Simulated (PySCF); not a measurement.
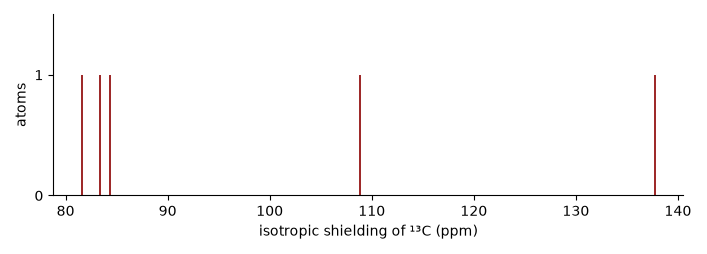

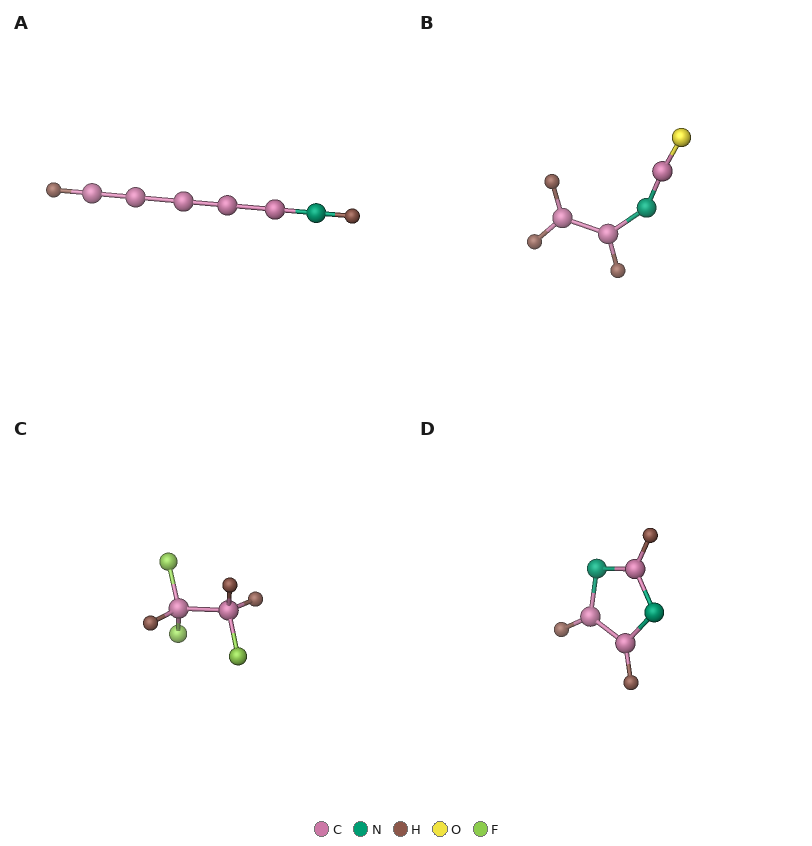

The sticks are computed shieldings of one of the molecules, for one fixed geometry (PBE0-D3(BJ)/def2-SVP) with near-equal lines merged to their mean. Low shielding means a high chemical shift. Method: GIAO WP04/pcSseg-2 NMR shielding, non-relativistic, gas phase (PySCF 2.14.0).

### Which molecule gives this pattern?

A, `C#CC#CC#[NH+]`. Its 5 C atoms give lines at 81.6, 83.3, 84.3, 108.8, 137.7 ppm.

Time and hardware: 4 timed runs behind this (WP04/pcSseg-2 NMR shielding; inputs of 8 atoms) took 14 to 16 s of wall time each, on one thread of Arm Neoverse V1 or Arm Neoverse V2. The hosts were shared, so the times are rough.
